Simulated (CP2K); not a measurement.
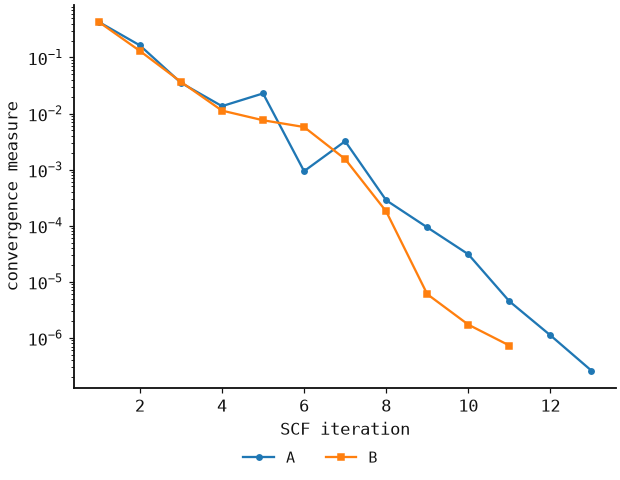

Two SCF runs that differ in one setting.
diethylmercury (SMILES C[CH2][Hg][CH2]C); RKS GFN1-xTB in CP2K.

A: level_shift set to 0.1
B: usual settings

Q: How did each SCF end?

A: Run B converged in 11 iterations. Run A converged in 13 iterations. A level shift pushes the empty orbitals up, which shortens each step: safer, but slower. Both end at the same energy within 1 meV.

Run times: of two timed runs behind this (inputs of 15 atoms), the shorter took 1.3 s of wall time and the longer 1.4 s, on one thread of Intel Xeon Platinum 8375C (Ice Lake). The hosts were shared with other jobs.
